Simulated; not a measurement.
# AsPt: what a guessed cell relaxes into, part 3 of 4

The task: take a trial cell of AsPt to zero force and stress, then test the end with a random kick.

DFT PBE, scalar-relativistic, plane waves, PAW. Earlier steps stand in the parts before.

## (7) Kicked and relaxed without symmetry

Atoms are moved at random (σ = 0.05 Å a coordinate) and the cell is strained at random (σ = 1.5 % a component).

File input.yaml:

```yaml
crystal:
  lattice:
    - [3.2322892772, 0.0348889758, -0.0326623553]
    - [0.0348889758, 3.1900480861, -0.0257532605]
    - [-0.065482592, -0.0516310057, 6.2815765942]
  atoms:
    - { symbol: As, position: [0.5029654646, 0.474805858, 0.2627795249] }
    - { symbol: As, position: [0.5052253962, 0.5025917157, 0.7484500057] }
    - { symbol: Pt, position: [0.0182726561, 0.0086992288, -0.0060719562] }
    - { symbol: Pt, position: [-0.0264635169, 0.0139031975, 0.4948424255] }
basis:
  ecutwfc: 420
kpoints:
  mp_grid: { grid: [6, 6, 4] }
hamiltonian:
  xc: pbe
scf:
  occupations: { method: gaussian, width: 0.2 }
  lower_state_search: "off"
output:
  forces: true
  stress: true
  eigenvalues: true
relax:
  adjacent_minimum: "off"
  f_tol: 0.025
  max_steps: 60
  cell: { stress_tol: 0.25 }
```

Run with:

```console
dft run input.yaml --threads 1 --pin off --max-ram 2048MiB --backend cpu --events-out ev --progress --plain --runs-dir out
```

The program printed:

```text
Warning: RAYON_NUM_THREADS=1 ignored (pool sized by the plan → 1); use --threads N
Engine: dft, aarch64-unknown-linux-gnu
Pseudopotentials: kind: paw
Pseudopotential: As, paw, valence charge 15, recommended cutoff 420 eV (normal), As.paw
Pseudopotential: Pt, paw, valence charge 18, recommended cutoff 420 eV (normal), Pt.paw
Functional definition: PBE
  parameter kappa = 0.804
  parameter beta = 0.06672455060314922
  exchange = pbe_x(kappa = kappa, mu = beta*pi^2/3)
  correlation = pbe_c(beta = beta)
Crystal: 4 atoms, lattice volume = 64.752 Å³
Basis set: ecut = 420 eV, 1269 PW (Γ), exchange–correlation on 48×48×90 points (8 copies of the dense FFT grid, shifted against one another)
Bands: 40, of which v1, the nominal top of the filled ones, is band 33 counted from 1 (32 counted from 0)
Symmetry: 1 space group operations
Space group: P1 (ITA 1), of the structure as read, at distance tolerance 4.0e-5 Å
k-points: 76 of 144 (time reversal used)
Non-local potential: As, projectors of the file, l = 0: 2, l = 1: 2, l = 2: 3, l = 3: 1
Non-local potential: Pt, projectors of the file, l = 0: 3, l = 1: 2, l = 2: 2, l = 3: 1
PAW form: soft (Blöchl's): semilocal exchange-correlation on the pseudo side does not see the compensation charge
PAW one-centre angular grid: As, 590 points (default); XC on 64 Gauss nodes
PAW one-centre angular grid: Pt, 590 points (default); XC on 64 Gauss nodes
Initial density: superposition of atomic densities (neutral atoms: chi_scale 0, normalization atom), corrected by the library's trained network
Initial wavefunctions: pseudopotential atomic-orbital guess
Functional: x = pbe(κ = 0.804, μ = 0.2195149727645171), c = pbe(β = 0.06672455060314922)
SCF iter   1: F=—  HF=-34758.258350 eV  |F-HF|=—  |Δ(HF+E_count)|=         —  Δρ=3.71e-3  dr2=1.35e-2  ethr=1.77e-3  ⟨swp⟩=4.9  Hψ=10088  notcnv=0
preconditioner: auto → Kerker (q_TF=auto, 2.737 Å⁻¹)  [metal: Δε(μ)=0.006 eV  Ē_g=8.875 eV  σ=0.200 eV  W_gap=0.02  n_scr=16 (ndim 8)  ℏωp=25.3 eV  f_vac=0.000  D(μ)=1.67/eV (n_scr^D=8)]
SCF iter   2: F=—  HF=-34758.259448 eV  |F-HF|=—  |Δ(HF+E_count)|=   1.10e-3  Δρ=2.17e-3  dr2=5.05e-3  ethr=2.04e-5  ⟨swp⟩=1.9  Hψ=4299  notcnv=0
SCF iter   3: F=—  HF=-34758.258811 eV  |F-HF|=—  |Δ(HF+E_count)|=   6.37e-4  Δρ=3.85e-4  dr2=1.52e-4  ethr=7.65e-6  ⟨swp⟩=2.0  Hψ=3700  notcnv=0
SCF iter   4: F=—  HF=-34758.258781 eV  |F-HF|=—  |Δ(HF+E_count)|=   3.05e-5  Δρ=1.02e-4  dr2=1.40e-5  ethr=2.30e-7  ⟨swp⟩=2.0  Hψ=4769  notcnv=0
SCF iter   5: F=—  HF=-34758.258768 eV  |F-HF|=—  |Δ(HF+E_count)|=   1.27e-5  Δρ=5.20e-5  dr2=3.81e-6  ethr=2.11e-8  ⟨swp⟩=2.0  Hψ=4587  notcnv=0
SCF iter   6: F=—  HF=-34758.258768 eV  |F-HF|=—  |Δ(HF+E_count)|=   1.45e-7  Δρ=1.71e-5  dr2=4.54e-7  ethr=5.77e-9  ⟨swp⟩=2.5  Hψ=4414  notcnv=0
SCF iter   7: F=-34758.258768 eV  HF=-34758.258768 eV  |F-HF|=4.30e-8  |Δ(HF+E_count)|=   3.39e-8  Δρ=4.74e-6  dr2=5.16e-8  ethr=1.52e-10  ⟨swp⟩=7.1  Hψ=11332  notcnv=0
SCF 1 converged in 7 iterations: F = -34758.258768 eV  dr2 = 5.16e-8
relax step   1: F+E_penalty+E_count = -34758.25876791 eV  Δ(F+E_penalty+E_count) = +0.000e0 eV  max|allowed force component| = 5.855e-1 eV/Å  Δτ_max = 0.0000 Å  P = +6.578 GPa  Ω = 64.752 Å³  (7 SCF iters, dr2 threshold 1.00e-7 eV, accepted)
Crystal: 4 atoms, lattice volume = 70.229 Å³
Basis set: ecut = 420 eV, 1397 PW (Γ), exchange–correlation on 48×48×90 points (8 copies of the dense FFT grid, shifted against one another)
Initial density: handed on by an earlier stage of this run
Initial wavefunctions: those handed on with the density
iter 1 solved again at ethr=1.81e-4 eV; its pass at ethr=3.10e-3 eV (dr2=1.20e-1 eV) is discarded
SCF iter   1: F=—  HF=-34758.308734 eV  |F-HF|=—  |Δ(HF+E_count)|=         —  Δρ=1.04e-2  dr2=1.23e-1  ethr=1.81e-4  ⟨swp⟩=1.0  Hψ=13604  notcnv=0
preconditioner: auto → Kerker (q_TF=auto, 2.700 Å⁻¹)  [metal: Δε(μ)=0.046 eV  Ē_g=8.328 eV  σ=0.200 eV  W_gap=0.13  n_scr=18 (ndim 8)  ℏωp=24.3 eV  f_vac=0.000  D(μ)=1.72/eV (n_scr^D=8)]
SCF iter   2: F=—  HF=-34758.295115 eV  |F-HF|=—  |Δ(HF+E_count)|=   1.36e-2  Δρ=5.67e-3  dr2=3.97e-2  ethr=1.81e-4  ⟨swp⟩=1.0  Hψ=3040  notcnv=0
SCF iter   3: F=—  HF=-34758.289081 eV  |F-HF|=—  |Δ(HF+E_count)|=   6.03e-3  Δρ=9.47e-4  dr2=1.15e-3  ethr=6.01e-5  ⟨swp⟩=1.5  Hψ=3111  notcnv=0
SCF iter   4: F=—  HF=-34758.288914 eV  |F-HF|=—  |Δ(HF+E_count)|=   1.67e-4  Δρ=2.82e-4  dr2=1.34e-4  ethr=1.74e-6  ⟨swp⟩=2.0  Hψ=4922  notcnv=0
SCF iter   5: F=—  HF=-34758.288809 eV  |F-HF|=—  |Δ(HF+E_count)|=   1.05e-4  Δρ=1.62e-4  dr2=4.39e-5  ethr=2.03e-7  ⟨swp⟩=2.0  Hψ=4377  notcnv=0
SCF iter   6: F=—  HF=-34758.288804 eV  |F-HF|=—  |Δ(HF+E_count)|=   4.29e-6  Δρ=4.05e-5  dr2=2.23e-6  ethr=6.65e-8  ⟨swp⟩=2.0  Hψ=3497  notcnv=0
SCF iter   7: F=-34758.288804 eV  HF=-34758.288804 eV  |F-HF|=2.71e-7  |Δ(HF+E_count)|=   2.92e-7  Δρ=1.19e-5  dr2=3.15e-7  ethr=6.06e-10  ⟨swp⟩=6.0  Hψ=13098  notcnv=0
SCF 2 converged in 7 iterations: F = -34758.288804 eV  dr2 = 3.15e-7
relax step   2: F+E_penalty+E_count = -34758.28880390 eV  Δ(F+E_penalty+E_count) = -3.004e-2 eV  max|allowed force component| = 2.662e-1 eV/Å  Δτ_max = 0.0797 Å  P = -6.127 GPa  Ω = 70.229 Å³  energy of the carried Pulay correction = -1.607e-3 eV  (7 SCF iters, dr2 threshold 4.00e-7 eV, accepted)
Crystal: 4 atoms, lattice volume = 67.644 Å³
Basis set: ecut = 420 eV, 1329 PW (Γ), exchange–correlation on 48×48×90 points (8 copies of the dense FFT grid, shifted against one another)
iter 1 solved again at ethr=2.59e-5 eV; its pass at ethr=3.10e-3 eV (dr2=1.71e-2 eV) is discarded
SCF iter   1: F=—  HF=-34758.358753 eV  |F-HF|=—  |Δ(HF+E_count)|=         —  Δρ=3.87e-3  dr2=1.75e-2  ethr=2.59e-5  ⟨swp⟩=1.0  Hψ=12990  notcnv=0
preconditioner: auto → Kerker (q_TF=auto, 2.717 Å⁻¹)  [metal: Δε(μ)=0.029 eV  Ē_g=8.559 eV  σ=0.200 eV  W_gap=0.08  n_scr=16 (ndim 8)  ℏωp=24.7 eV  f_vac=0.000  D(μ)=1.75/eV (n_scr^D=10)]
SCF iter   2: F=—  HF=-34758.356588 eV  |F-HF|=—  |Δ(HF+E_count)|=   2.17e-3  Δρ=2.13e-3  dr2=5.63e-3  ethr=2.59e-5  ⟨swp⟩=1.0  Hψ=3040  notcnv=0
SCF iter   3: F=—  HF=-34758.355635 eV  |F-HF|=—  |Δ(HF+E_count)|=   9.53e-4  Δρ=4.10e-4  dr2=1.97e-4  ethr=8.53e-6  ⟨swp⟩=2.2  Hψ=3532  notcnv=0
SCF iter   4: F=—  HF=-34758.355569 eV  |F-HF|=—  |Δ(HF+E_count)|=   6.59e-5  Δρ=1.64e-4  dr2=2.90e-5  ethr=2.98e-7  ⟨swp⟩=2.0  Hψ=4890  notcnv=0
SCF iter   5: F=—  HF=-34758.355556 eV  |F-HF|=—  |Δ(HF+E_count)|=   1.31e-5  Δρ=5.80e-5  dr2=4.29e-6  ethr=4.39e-8  ⟨swp⟩=2.2  Hψ=4987  notcnv=0
SCF iter   6: F=-34758.355556 eV  HF=-34758.355556 eV  |F-HF|=2.70e-7  |Δ(HF+E_count)|=   3.39e-7  Δρ=1.42e-5  dr2=3.31e-7  ethr=6.06e-10  ⟨swp⟩=3.1  Hψ=11640  notcnv=0
SCF 3 converged in 6 iterations: F = -34758.355556 eV  dr2 = 3.31e-7
relax step   3: F+E_penalty+E_count = -34758.35555553 eV  Δ(F+E_penalty+E_count) = -6.675e-2 eV  max|allowed force component| = 1.270e-1 eV/Å  Δτ_max = 0.0246 Å  P = -1.187 GPa  Ω = 67.644 Å³  energy of the carried Pulay correction = -8.651e-4 eV  (6 SCF iters, dr2 threshold 4.00e-7 eV, accepted)
[... 11 lines left out ...]
relax step   4: F+E_penalty+E_count = -34758.37045559 eV  Δ(F+E_penalty+E_count) = -1.490e-2 eV  max|allowed force component| = 4.277e-2 eV/Å  Δτ_max = 0.0227 Å  P = -0.350 GPa  Ω = 67.201 Å³  energy of the carried Pulay correction = -7.348e-4 eV  (6 SCF iters, dr2 threshold 4.00e-7 eV, accepted)
[... 10 lines left out ...]
relax step   5: F+E_penalty+E_count = -34758.36231125 eV  Δ(F+E_penalty+E_count) = +8.144e-3 eV  max|allowed force component| = 7.990e-2 eV/Å  Δτ_max = 0.0342 Å  P = +1.148 GPa  Ω = 66.521 Å³  energy of the carried Pulay correction = -5.337e-4 eV  (6 SCF iters, dr2 threshold 4.00e-7 eV, rejected (line search))
[... 13 lines left out ...]
relax step   6: F+E_penalty+E_count = -34758.37669174 eV  Δ(F+E_penalty+E_count) = -6.236e-3 eV  max|allowed force component| = 1.960e-2 eV/Å  Δτ_max = 0.0121 Å  P = -0.063 GPa  Ω = 67.042 Å³  energy of the carried Pulay correction = -6.880e-4 eV  (8 SCF iters, accepted)
[... 11 lines left out ...]
relax step   7: F+E_penalty+E_count = -34758.37799744 eV  Δ(F+E_penalty+E_count) = -1.306e-3 eV  max|allowed force component| = 7.460e-3 eV/Å  Δτ_max = 0.0423 Å  P = +0.047 GPa  Ω = 67.018 Å³  energy of the carried Pulay correction = -6.809e-4 eV  (6 SCF iters, dr2 threshold 2.19e-7 eV, accepted)
Initial wavefunctions: pseudopotential atomic-orbital guess (no wavefunctions were taken with the density)
iter 1 solved again at ethr=1.17e-8 eV; its pass at ethr=3.10e-3 eV (dr2=7.75e-6 eV) is discarded
SCF iter   1: F=—  HF=-34758.378779 eV  |F-HF|=—  |Δ(HF+E_count)|=         —  Δρ=1.72e-4  dr2=1.24e-6  ethr=1.17e-8  ⟨swp⟩=3.2  Hψ=18037  notcnv=0
preconditioner: auto → Kerker (q_TF=auto, 2.721 Å⁻¹)  [metal: Δε(μ)=0.142 eV  Ē_g=8.649 eV  σ=0.200 eV  W_gap=0.38  n_scr=18 (ndim 8)  ℏωp=24.8 eV  f_vac=0.000  D(μ)=1.06/eV (n_scr^D=2)]
SCF iter   2: F=—  HF=-34758.378800 eV  |F-HF|=—  |Δ(HF+E_count)|=   2.08e-5  Δρ=8.82e-5  dr2=3.46e-7  ethr=1.88e-9  ⟨swp⟩=2.1  Hψ=4106  notcnv=0
SCF iter   3: F=—  HF=-34758.378810 eV  |F-HF|=—  |Δ(HF+E_count)|=   1.02e-5  Δρ=1.16e-5  dr2=1.17e-8  ethr=5.25e-10  ⟨swp⟩=2.0  Hψ=4185  notcnv=0
SCF iter   4: F=—  HF=-34758.378810 eV  |F-HF|=—  |Δ(HF+E_count)|=   1.49e-7  Δρ=2.34e-6  dr2=2.67e-9  ethr=1.77e-11  ⟨swp⟩=2.0  Hψ=4900  notcnv=0
iter 5 did not close the SCF: its close was put off for the readings that it lacked (scf_convergence_deferred on its scf_iter line)
SCF iter   5: F=-34758.378810 eV  HF=-34758.378810 eV  |F-HF|=1.31e-10  |Δ(HF+E_count)|=  1.67e-10  Δρ=3.73e-7  dr2=2.38e-10  ethr=4.05e-12  ⟨swp⟩=2.8  Hψ=5278  notcnv=0
SCF iter   6: F=-34758.378810 eV  HF=-34758.378810 eV  |F-HF|=2.18e-11  |Δ(HF+E_count)|=  7.28e-12  Δρ=8.29e-8  dr2=1.71e-11  ethr=1.00e-12  ⟨swp⟩=2.0  Hψ=8480  notcnv=0
SCF 8 converged in 6 iterations: F = -34758.378810 eV  dr2 = 1.71e-11
relax step   8: F+E_penalty+E_count = -34758.37881012 eV  Δ(F+E_penalty+E_count) = -8.127e-4 eV  max|allowed force component| = 7.409e-3 eV/Å  Δτ_max = 0.0000 Å  P = +0.058 GPa  Ω = 67.018 Å³  stress off target by 1.80e-1 GPa  SCF on the basis re-selected at this cell (its energy is not comparable with the rows above)  (6 SCF iters)
basis re-selected at this cell: Δ(F+E_penalty+E_count) = -8.127e-4 eV, ΔP = +0.011 GPa vs the last step (what re-selecting the basis moved, of the pressure what is left beyond the Pulay correction that the steps carried, after the strain that the cell walked since its last selection, with what the two solves' SCF thresholds leave and, on support functions, any second-order correction that the steps lacked; it is no measure of the basis error at this ecutwfc). This SCF's stress stands 1.80e-1 GPa from its target on what of the cell is left free (relax.cell.stress_tol is 2.50e-1 GPa) and its largest allowed force component is 7.41e-3 eV/Å (relax.f_tol is 2.50e-2 eV/Å): within both
SCF converged after 6 iterations
Free energy (F): -34758.378810 eV
Harris-Foulkes:  -34758.378810 eV  (|F-HF|=2.18e-11)
Internal energy: -34758.357658 eV  (E = F + TS)
E sigma→0 (E₀):  -34758.368234 eV
Entropy (-TS):   -0.021152 eV (-5.288 meV/atom)
Fermi energy:    17.826227 eV
--- Per-component energies (eV) ---
  E_band       = -711.560357
  E_kinetic    = 1482.332580
  E_local      = -5941.227924  (includes V_loc(G=0)·N_el)
  E_nonlocal   = -938.719576
  E_hartree    = 2781.806422
  E_xc         = -682.501260
  E_vxc        = -764.712190  (∫ρ·V_xc dr)
  E_paw        = -22578.437125  (= ΣΔE_a)
  E_vpaw       = -112.846530  (= ΣTr[D̂ρ^β])
  E_aug_tail   = 0.000410  (compensation charges beyond the density's cutoff)
  E_ewald      = -8881.611185
  E_smearing   = -0.021152  (= −TS)
  E_closure    = 0.000000  (closes the sum)
  Σ components = -34758.378810   (vs F -34758.378810, Δ=0.00e0)
--- Forces (eV/Å), atoms counted from 1 ---
  atom   1  As    -0.00152849     0.00461278    -0.00740877
  atom   2  As     0.00037719     0.00197703     0.00729162
  atom   3  Pt     0.00000973    -0.00308327     0.00356112
  atom   4  Pt     0.00114155    -0.00350661    -0.00344395
  max |Σ_I F_I| component: 7.62e-8 eV/Å
--- Stress (GPa, compression-positive) ---
        0.169974      -0.041015      -0.007138
       -0.041015       0.003576      -0.023615
       -0.007138      -0.023615       0.001691
  P = ⅓ Tr σ = 0.0584 GPa (0.584 kbar)
--- Band table (eV; the first three rows and the last of 76) ---
  k-point 0: bands = ["-80.4396", "-80.4358", "-34.7057", "-34.6835", "-34.6810", "-34.6794", "-34.6775", "-34.6747", "-18.5869", "-18.5851", "-18.5698", "-18.5673", "-18.5656", "-18.5618", "-18.5615", "-18.5592", "-18.5589", "-18.5587", "3.6181", "5.5649", "9.4613", "13.1824", "13.1962", "13.5417", "13.9952", "14.0346", "15.5047", "15.5466", "15.7580", "15.8528", "16.3596", "17.2173", "18.2305", "18.3295", "19.6509", "21.8606", "22.0237", "24.2132", "24.6749", "25.9445"]
  k-point 1: bands = ["-80.4396", "-80.4358", "-34.7015", "-34.6834", "-34.6816", "-34.6805", "-34.6788", "-34.6761", "-18.5869", "-18.5851", "-18.5683", "-18.5673", "-18.5656", "-18.5617", "-18.5613", "-18.5604", "-18.5594", "-18.5590", "3.8126", "5.1179", "10.2134", "12.9410", "13.2320", "13.4852", "14.1494", "14.1865", "15.1592", "15.1982", "15.7751", "15.8396", "16.0883", "16.1456", "18.7951", "18.8804", "21.0501", "21.2297", "21.3451", "23.6868", "24.8982", "26.3883"]
  k-point 2: bands = ["-80.4396", "-80.4358", "-34.6929", "-34.6894", "-34.6832", "-34.6806", "-34.6793", "-34.6765", "-18.5869", "-18.5852", "-18.5674", "-18.5656", "-18.5652", "-18.5634", "-18.5614", "-18.5610", "-18.5596", "-18.5592", "4.3573", "4.3684", "11.7480", "11.7613", "13.3524", "13.3577", "14.5745", "14.5893", "14.6095", "14.6193", "15.6799", "15.7026", "15.8050", "15.8104", "19.9677", "19.9826", "20.0568", "20.0667", "22.6802", "22.6851", "25.5719", "25.5783"]
  k-point 75: bands = ["-80.4367", "-80.4329", "-34.7357", "-34.7318", "-34.7292", "-34.7251", "-34.6826", "-34.6790", "-18.5782", "-18.5764", "-18.5665", "-18.5661", "-18.5648", "-18.5642", "-18.5576", "-18.5559", "-18.5548", "-18.5530", "7.4895", "7.5013", "11.7864", "11.7934", "11.7988", "11.8069", "13.7482", "13.7626", "14.6355", "14.6514", "16.6770", "16.6858", "16.6866", "16.6952", "16.8029", "16.8071", "19.2263", "19.2330", "20.5694", "20.5780", "24.3238", "24.3476"]
--- Relaxed structure (7 steps of the walk, 6 accepted, 1 SCFs on fresh bases) ---
  F+E_penalty+E_count = -34758.37881012 eV   max|allowed force component| = 7.409e-3 eV/Å   (the final SCF, on the basis selected at the relaxed cell)
  cell:  # Å, volume = 67.0176 Å³
    - [3.1572709637058742, 0.0009350541257354722, 0.0015020773246465294]
    - [0.0005316007210417294, 3.175294750143125, -0.018279927178460414]
    - [0.006855744247544121, -0.03350489319765876, 6.68506436766744]
  atoms:
    - { symbol: As, position: [0.5017934842333172, 0.4874774721680897, 0.2586194985381156] }
    - { symbol: As, position: [0.500813751460358, 0.4903771292371814, 0.7582728873959946] }
    - { symbol: Pt, position: [-0.0013703159461691012, 0.01147314551742078, -0.008739187708526263] }
    - { symbol: Pt, position: [-0.0012369197475062019, 0.010672253077308153, 0.49184680167441613] }
```

Run time: 2.4 min. Hardware: 1 thread of Arm Neoverse V2, shared host; peak memory 0.42 GiB.

Relaxation path:

| step | E - E(step 1) (eV/cell) | largest force component (eV/Å) | pressure (GPa) | volume (Å³) |
| --- | --- | --- | --- | --- |
| 1 | 0.0000 | 0.5855 | 6.58 | 64.75 |
| 2 | -0.0300 | 0.2662 | -6.13 | 70.23 |
| 3 | -0.0968 | 0.1270 | -1.19 | 67.64 |
| 4 | -0.1117 | 0.0428 | -0.35 | 67.20 |
| 5 | -0.1035 | 0.0799 | 1.15 | 66.52 |
| 6 | -0.1179 | 0.0196 | -0.06 | 67.04 |
| 7 | -0.1192 | 0.0075 | 0.05 | 67.02 |
| 8 | -0.1200 | 0.0074 | 0.06 | 67.02 |

Step 1 is the start. Step 8 repeats the geometry before it on a plane-wave basis chosen anew for that cell, so its energy need not be comparable with the rows above. Step 5 was tried and not accepted.

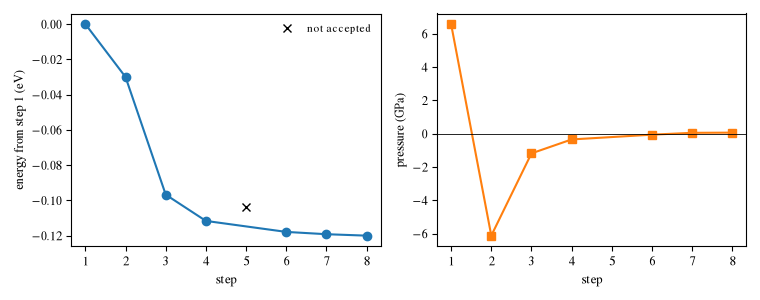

Energy and pressure along the relaxation.

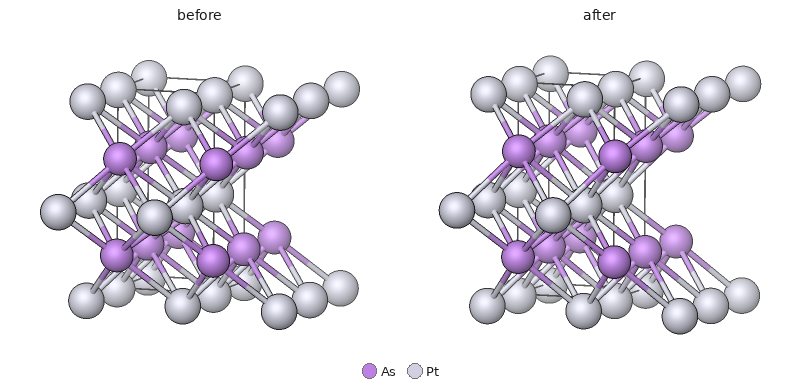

The structure before (left) and after (right) the relaxation, drawn at the same scale.

|  | before | after | change |
| --- | --- | --- | --- |
| a (Å) | 3.233 | 3.157 | -2.3 % |
| b (Å) | 3.190 | 3.175 | -0.5 % |
| c (Å) | 6.282 | 6.685 | +6.4 % |
| α (°) | 90.94 | 90.62 | -0.4 % |
| β (°) | 91.18 | 89.91 | -1.4 % |
| γ (°) | 88.75 | 89.97 | +1.4 % |
| volume (Å³/atom) | 16.19 | 16.75 | +3.5 % |
| shortest distance (Å) | 2.546 | 2.691 | +5.7 % |
| space group (0.01 Å) | P1 | P1 | same |

Against the unmoved cell on the same mesh the energy changed by -4.2 meV/atom and the volume by +0.2 %. At a tolerance of 0.1 Å, which suits this loose relaxation, its space group is Pm. The end is relaxed again on a finer mesh, to see whether the gain is real. In a metal a coarse mesh leaves noise of tens of meV/atom between unlike cells.

## (8) The kicked end on a coarse mesh

The end of the kicked run is made exact in the group found at a tolerance of 0.05 Å and reduced to its primitive cell.

File input.yaml:

```yaml
crystal:
  lattice:
    - [3.1753474123, 0.0, 0.0]
    - [0.0, 3.1572714595, 0.0]
    - [-0.0359939759, 0.0, 3.3423821189]
  atoms:
    - { symbol: As, position: [0.4889273007, 0.0, 0.5168923859] }
    - { symbol: Pt, position: [0.0110726993, 0.5, 0.983107614] }
basis:
  ecutwfc: 420
kpoints:
  mp_grid: { grid: [6, 6, 6] }
hamiltonian:
  xc: pbe
scf:
  occupations: { method: gaussian, width: 0.1 }
  lower_state_search: "off"
output:
  forces: true
  stress: true
  eigenvalues: true
```

Run with:

```console
dft run input.yaml --threads 1 --pin off --max-ram 2048MiB --backend cpu --events-out ev --progress --plain --runs-dir out
```

The program printed (excerpt; [...] marks lines left out):

```text
Warning: RAYON_NUM_THREADS=1 ignored (pool sized by the plan → 1); use --threads N
[...]
Pseudopotentials: kind: paw
Pseudopotential: As, paw, valence charge 15, recommended cutoff 420 eV (normal), As.paw
Pseudopotential: Pt, paw, valence charge 18, recommended cutoff 420 eV (normal), Pt.paw
Functional definition: PBE
[...]
Crystal: 2 atoms, lattice volume = 33.509 Å³
[...]
Entropy (-TS):   -0.001534 eV (-0.767 meV/atom)
Fermi energy:    17.882233 eV
[...]
--- Forces (eV/Å), atoms counted from 1 ---
  atom   1  As    -0.02084778     0.00000000     0.02570435
  atom   2  Pt     0.02082782    -0.00000000    -0.02563367
[...]
--- Stress (GPa, compression-positive) ---
       -0.217020      -0.000000      -0.034126
       -0.000000      -0.009059       0.000000
       -0.034125       0.000000      -1.029770
  P = ⅓ Tr σ = -0.4186 GPa (-4.186 kbar)
--- Band table (eV; the first three rows and the last of 80) ---
[... band rows left out ...]
[...]
```

It took 4.2 s on 1 thread of Arm Neoverse V2, shared host; peak memory 0.34 GiB.

The probe gives pressure -0.4 GPa, largest force 0.03 eV/Å, gap on this mesh none (metal). The coarse relaxation is skipped.

(Part 3 of 4 ends here.)
